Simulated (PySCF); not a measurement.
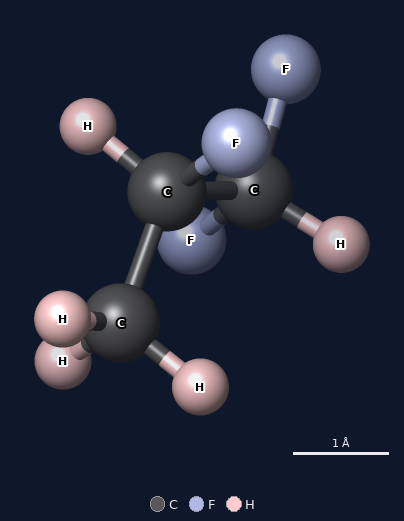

**Figure 1.** The input geometry (ball-and-stick view, seen at an oblique angle). Bond lengths as drawn: C–C 1.50 to 1.52 Å, C–F 1.35 to 1.38 Å and C–H 1.09 to 1.10 Å.

## Run report: C$_{3}$H$_{5}$F$_{3}$, property calculation

The run: property calculation of C$_{3}$H$_{5}$F$_{3}$, SMILES CC(F)C(F)F. Method and program: PBE0/6-31G*, RKS (PySCF 2.14.0).

The geometry comes from this level: PBE0-D4/def2-TZVP.

## Input (job.py)
```python
import numpy
from pyscf import gto, scf, dft, lo
from pyscf import df

mol = gto.Mole()
mol.atom = 'input.xyz'
mol.max_memory = 1860
mol.basis = '6-31g*'
mol.charge = 0
mol.verbose = 3
mol.build()

mf = dft.RKS(mol)
mf.xc = 'pbe0'
mf = mf.density_fit(auxbasis=df.aug_etb(mol, beta=2.0))
mf.grids.level = 4
mf.conv_tol = 1e-10
mf.kernel()
if not mf.converged:
    mf = mf.newton().run(mf.mo_coeff, mf.mo_occ)

etot = mf.e_tot
print('E = %.10f Eh' % etot)
dip = mf.dip_moment()
pop, q = mf.mulliken_pop()
quad = mf.quad_moment()
occ = mf.mo_coeff[:, mf.mo_occ > 0]
iaos = lo.vec_lowdin(lo.iao.iao(mol, occ), mf.get_ovlp())
c = iaos.T @ mf.get_ovlp() @ occ
pop_iao, q_iao = scf.hf.mulliken_pop(lo.iao.reference_mol(mol), (c * mf.mo_occ[mf.mo_occ > 0]) @ c.T, numpy.eye(c.shape[0]), verbose=0)
print('IAO charges', numpy.round(q_iao, 4))
```

## File input.xyz
```
11
C3H5F3
C      0.178400    -0.886500     0.940600
C      0.545100     0.171400    -0.064600
F      1.407700    -0.360300    -1.005800
C     -0.653700     0.700500    -0.826300
F     -0.276800     1.702500    -1.650000
F     -1.553500     1.208100     0.053200
H      1.081900    -1.265000     1.419700
H     -0.332200    -1.720900     0.454500
H     -0.476800    -0.471100     1.707100
H      1.049600     1.022300     0.406100
H     -1.144400    -0.073800    -1.426300
```

Hardware: 1 thread of Arm Neoverse V1, 24 GiB of memory available, shared host.

Command:
```bash
OMP_NUM_THREADS=1 python job.py
```

## What the program printed
```
converged SCF energy = -416.41885518676
E = -416.4188551868 Eh
Dipole moment(X, Y, Z, Debye): -0.30414, -1.18220,  1.31202
 ** Mulliken pop  **
pop of  0 C 1s            1.99681
pop of  0 C 2s            0.66065
pop of  0 C 3s            0.67916
pop of  0 C 2px           0.72545
pop of  0 C 2py           0.70321
pop of  0 C 2pz           0.71173
pop of  0 C 3px           0.39324
pop of  0 C 3py           0.33441
pop of  0 C 3pz           0.34581
pop of  0 C 3dxy          0.00786
pop of  0 C 3dyz          0.00930
pop of  0 C 3dz^2         0.00269
pop of  0 C 3dxz          0.00902
pop of  0 C 3dx2-y2       0.00421
pop of  1 C 1s            1.99673
pop of  1 C 2s            0.68139
pop of  1 C 3s            0.48817
pop of  1 C 2px           0.64287
pop of  1 C 2py           0.72032
pop of  1 C 2pz           0.63502
pop of  1 C 3px           0.20051
pop of  1 C 3py           0.24532
pop of  1 C 3pz           0.17134
pop of  1 C 3dxy          0.01491
pop of  1 C 3dyz          0.01745
pop of  1 C 3dz^2         0.01166
pop of  1 C 3dxz          0.01932
pop of  1 C 3dx2-y2       0.01148
pop of  2 F 1s            1.99738
pop of  2 F 2s            0.92981
pop of  2 F 3s            1.05164
pop of  2 F 2px           1.08060
pop of  2 F 2py           1.15033
pop of  2 F 2pz           1.06294
pop of  2 F 3px           0.68167
pop of  2 F 3py           0.71469
pop of  2 F 3pz           0.66307
pop of  2 F 3dxy          0.00287
pop of  2 F 3dyz          0.00323
pop of  2 F 3dz^2         0.00303
pop of  2 F 3dxz          0.00520
pop of  2 F 3dx2-y2       0.00227
pop of  3 C 1s            1.99619
pop of  3 C 2s            0.70098
pop of  3 C 3s            0.33802
pop of  3 C 2px           0.66565
pop of  3 C 2py           0.62127
pop of  3 C 2pz           0.61313
pop of  3 C 3px           0.15509
pop of  3 C 3py           0.15965
pop of  3 C 3pz           0.13262
pop of  3 C 3dxy          0.02225
pop of  3 C 3dyz          0.03089
pop of  3 C 3dz^2         0.01645
pop of  3 C 3dxz          0.02624
pop of  3 C 3dx2-y2       0.01837
pop of  4 F 1s            1.99740
pop of  4 F 2s            0.93331
pop of  4 F 3s            1.04030
pop of  4 F 2px           1.16744
pop of  4 F 2py           1.03715
pop of  4 F 2pz           1.09557
pop of  4 F 3px           0.71870
pop of  4 F 3py           0.63370
pop of  4 F 3pz           0.67582
pop of  4 F 3dxy          0.00334
pop of  4 F 3dyz          0.00612
pop of  4 F 3dz^2         0.00289
pop of  4 F 3dxz          0.00229
pop of  4 F 3dx2-y2       0.00302
pop of  5 F 1s            1.99739
pop of  5 F 2s            0.93244
pop of  5 F 3s            1.04060
pop of  5 F 2px           1.07774
pop of  5 F 2py           1.14041
pop of  5 F 2pz           1.08100
pop of  5 F 3px           0.66713
pop of  5 F 3py           0.70630
pop of  5 F 3pz           0.66274
pop of  5 F 3dxy          0.00311
pop of  5 F 3dyz          0.00304
pop of  5 F 3dz^2         0.00302
pop of  5 F 3dxz          0.00528
pop of  5 F 3dx2-y2       0.00286
pop of  6 H 1s            0.51731
pop of  6 H 2s            0.27850
pop of  7 H 1s            0.51816
pop of  7 H 2s            0.29052
pop of  8 H 1s            0.51613
pop of  8 H 2s            0.28401
pop of  9 H 1s            0.53127
pop of  9 H 2s            0.28955
pop of  10 H 1s           0.54040
pop of  10 H 2s           0.30847
 ** Mulliken atomic charges  **
charge of    0C =     -0.58354
charge of    1C =      0.14351
charge of    2F =     -0.34873
charge of    3C =      0.50320
charge of    4F =     -0.31706
charge of    5F =     -0.32306
charge of    6H =      0.20419
charge of    7H =      0.19132
charge of    8H =      0.19986
charge of    9H =      0.17918
charge of   10H =      0.15113
Traceless quadrupole moment (Debye*A):

IAO charges [-0.4437  0.1552 -0.3148  0.4376 -0.2887 -0.3     0.1608  0.1486  0.1612
  0.1471  0.1367]
```

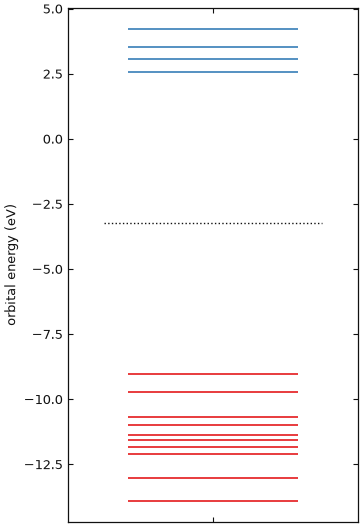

**Figure 2.** Orbital energies near the frontier; the dotted line parts filled from empty levels, and levels within 0.02 eV of each other stand side by side. Highest filled −9.02 eV, lowest empty 2.58 eV, 11.60 eV apart.

## Key numbers

| quantity | value |
| --- | --- |
| outcome | converged |
| total energy | −416.418855 hartree |
| basis functions | 94 |
| HOMO | −9.02 eV |
| LUMO | 2.58 eV |
| dipole moment | 1.79 D |
| wall time | 21 s |
| peak memory | 0.43 GiB |
